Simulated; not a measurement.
# Dielectric screening across nine layers of SrCl₂(110)

Nine layers of SrCl₂(110) in a weak electric field along the normal (PBE in the unnamed code), with the atoms relaxed in the field. The curve is the change of the local field over that of the applied one, averaged over planes and then over 2.5 Å along z; ticks mark the 9 atomic layers.

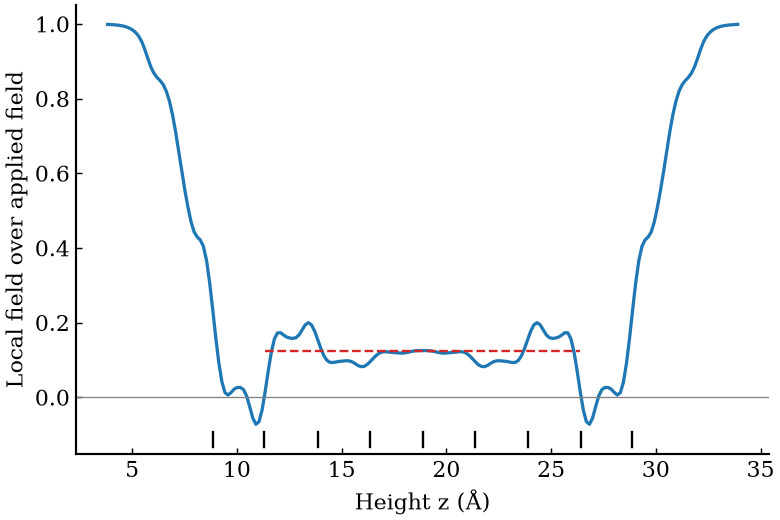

At the edges of the plot the field comes close to the applied one. In the middle it averages 0.12 of the applied field (dashed), whose inverse, about 8.0, is a rough figure for the permittivity of the interior across the layers, from electrons and atoms together. It isn't uniform: in the inner half of that range it swings between 0.08 and 0.13.

Values given without a source come from calculations.

Wall times in the study that this comes from, which may hold more runs than are used here (unnamed code, relaxation of atoms, PBE, SrCl2, 27 atoms, k-mesh 6×4×1, cutoff 420 eV): 2 runs, 5 min each, on 4 threads of Arm Neoverse V1, shared host.
